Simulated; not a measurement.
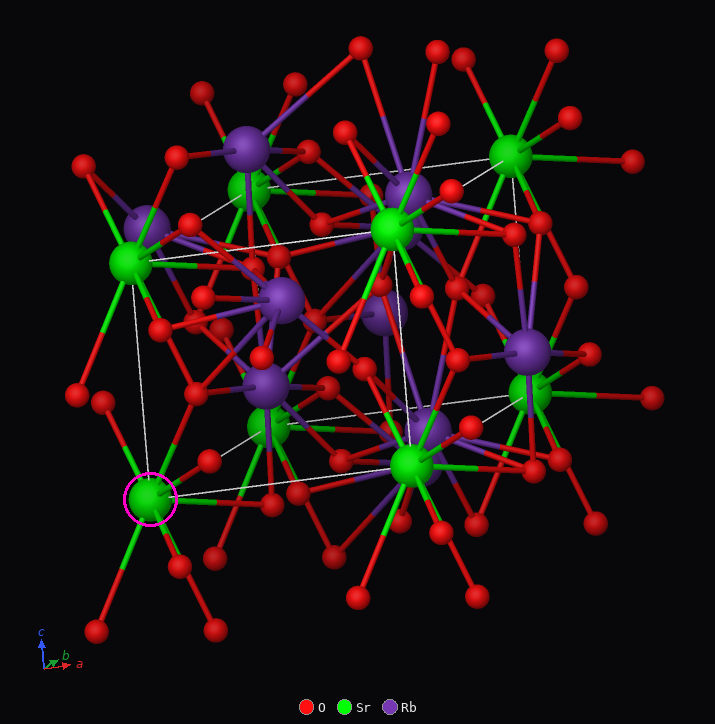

The image is a ball-and-stick drawing of a crystal, viewed slightly off an axis. Lines trace the edges of the simulation cell. The bonded neighbours beyond the faces are included.

Cell constants: a = 6.73 Å, b = 6.78 Å, c = 5.68 Å, α = 101.32°, β = 75.00°, γ = 97.25°.

Pairs joined by sticks: O–Rb up to 3.55 Å, O–Sr up to 3.39 Å (cut-off distances).

The composition is Rb3SrO8.

**Give the coordination number of each element.**

The sticks give these coordination numbers: Rb 7 to 8 (mean 7.7), Sr 7 and O 3 to 5 (mean 3.8).

**Name the atom inside the ring and give its neighbours.**

It is the only strontium atom in the cell, bonded to seven O at about 2.7 to 3.3 Å.

**Is this a crystalline arrangement?**

No. The atoms show no order inside the cell (space group P1); it is a periodic model of a disordered solid.

The picture shows a made-up disordered cell; the geometry isn't optimised. The program was used for an electronic-structure calculation on it.

At this level of theory the cell isn't at rest (force components up to 4.1 eV/Å), so its distances can differ from those at equilibrium, the more so the softer the solid.

The run behind this (12 atoms in its input) took 77 s of wall time on 2 threads (processor not recorded). Launch command: `dft run input.yaml --threads 2 --pin off --max-ram 2560MiB --backend cpu --events-out ev --progress --plain --runs-dir out`. The program was a development build.
